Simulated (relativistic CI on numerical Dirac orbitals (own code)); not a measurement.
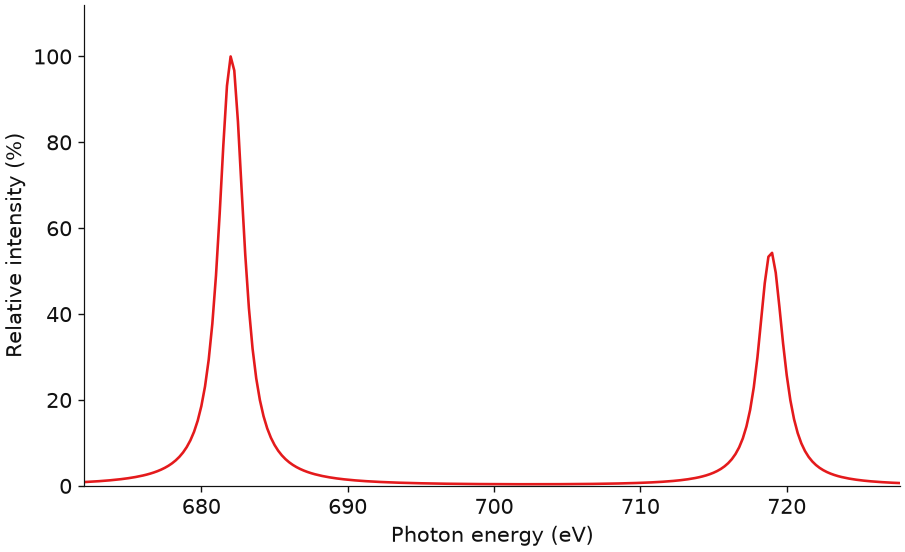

Computed core-level spectrum (absorption) of an ion of charge +4 in a field of D4h symmetry with B20 = 4,240, B40 = 7,480, B44 = −3,250, B60 = −1,470, B64 = −80 cm⁻¹ (Wybourne parameters). Multiplet model: relativistic Dirac–Coulomb–Breit theory, one configuration a step, Slater integrals scaled by 0.7, 300 K, Voigt broadening (Lorentzian 1.8 eV, Gaussian 0.5 eV full widths), computed with a radial Dirac CI code.

Identify the element and the shell or line.

Answer. N₄,₅ X-ray absorption of Th⁴⁺ (thorium, Z = 90), initial configuration [Rn]. The main maxima lie at 682.0 eV (100) and 718.9 eV (54), heights in % of the largest; the centroid is at 695.0 eV. The lower edge holds 0.65 of the intensity (branching ratio, edges parted at 701 eV), and the core spin-orbit splitting of the orbitals is 37.9 eV. The ground state has S = 0.00.

Known limits: free-ion energies, so absolute edge positions are off by a few eV from solids.
